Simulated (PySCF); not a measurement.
C$_{2}$H$_{8}$F$_{3}$NSi$_{2}$ (SMILES F[SiH2]C(F)(F)CN[SiH3])

```yaml
atoms:
  - { symbol: F, position_ang: [-1.5509, 1.2853, -1.1366] }
  - { symbol: Si, position_ang: [-2.2258, 0.0525, -0.3492] }
  - { symbol: C, position_ang: [-0.9316, -0.6180, 0.9276] }
  - { symbol: F, position_ang: [-1.6236, -1.0359, 2.0455] }
  - { symbol: F, position_ang: [-0.3710, -1.7735, 0.4380] }
  - { symbol: C, position_ang: [0.1920, 0.3178, 1.4033] }
  - { symbol: N, position_ang: [1.0340, 0.8149, 0.3626] }
  - { symbol: Si, position_ang: [2.2826, -0.1185, -0.3793] }
  - { symbol: H, position_ang: [-2.4867, -0.9672, -1.3448] }
  - { symbol: H, position_ang: [-3.3289, 0.6397, 0.3885] }
  - { symbol: H, position_ang: [0.8093, -0.2498, 2.1061] }
  - { symbol: H, position_ang: [-0.2882, 1.1415, 1.9445] }
  - { symbol: H, position_ang: [0.5768, 1.5100, -0.2054] }
  - { symbol: H, position_ang: [3.0599, -0.6608, 0.7346] }
  - { symbol: H, position_ang: [1.8337, -1.2090, -1.2529] }
  - { symbol: H, position_ang: [3.0107, 0.8799, -1.1587] }
```

Geometry: GFN2-xTB.

All numbers below come from B3LYP/def2-SVPD, SCF density, gas phase (PySCF).

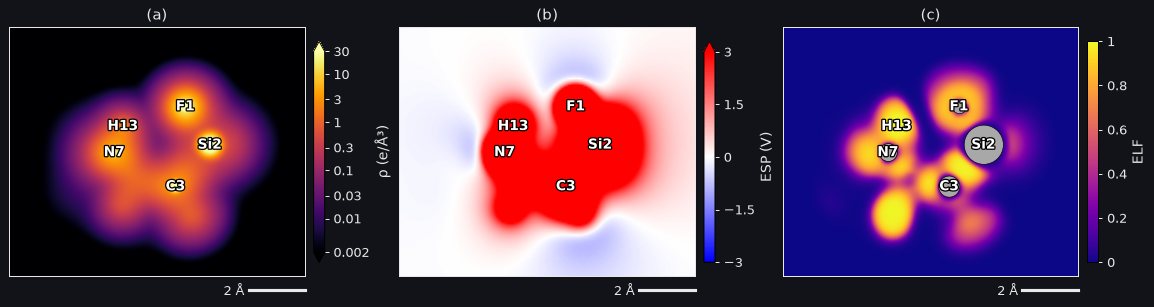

Figure 1. (a) total electron density; (b) electrostatic potential; (c) ELF on the plane of atoms F1, Si2 and C3. Grey discs cover the atomic cores in the ELF map.

**What do the fields say about this system?**

- The plane passes through F, Si, C, N and H nuclei.
- Si–F (1.61 Å): ρ at the midpoint is about 1 e/Å³; the ELF peaks at about 0.85 in the valence shell of F, 0.6 Å from its nucleus, and is about 0.45 at the midpoint.
- C–Si (1.94 Å): ρ at the midpoint is about 0.96 e/Å³; the ELF peaks at about 1 between the atoms: a covalent bond.
- N–H (1.01 Å): the density is about 2.8 e/Å³ at the midpoint; the ELF climbs to about 1 towards the hydrogen, as it does in any bond to H; an ordinary covalent bond to hydrogen.
- The ELF also peaks beside N7 and F1, away from the bonds: lone-pair regions.
- In this plane, outside the dense part of the molecule, the potential is most negative (−0.8 V) near F4, which lies off the plane.

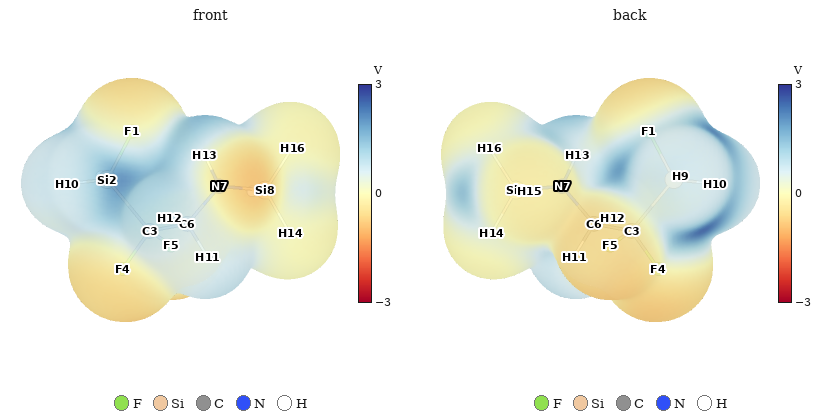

Figure 2. The electrostatic potential painted on the density surface at 0.002 e/bohr³, seen from the front and from behind; red is negative and blue positive.

**Which sites attract a positive test charge, and which a negative one?**

A positive charge is drawn to the negative regions and a negative charge to the positive ones. The most negative region (about −0.8 V, or −18 kcal/mol for a unit charge) lies over N7, the most positive (about +2.2 V, or +51 kcal/mol for a unit charge) over Si2.

**How polar is the molecule by this calculation?**

Its dipole moment is 1.54 D.

Timing: the TDDFT B3LYP/def2-SVPD run behind this (16 atoms in its input) took 1.8 min (wall time) on one thread of Arm Neoverse N1, with a peak memory of 0.94 GiB. The host was shared with other jobs, which can slow a run.
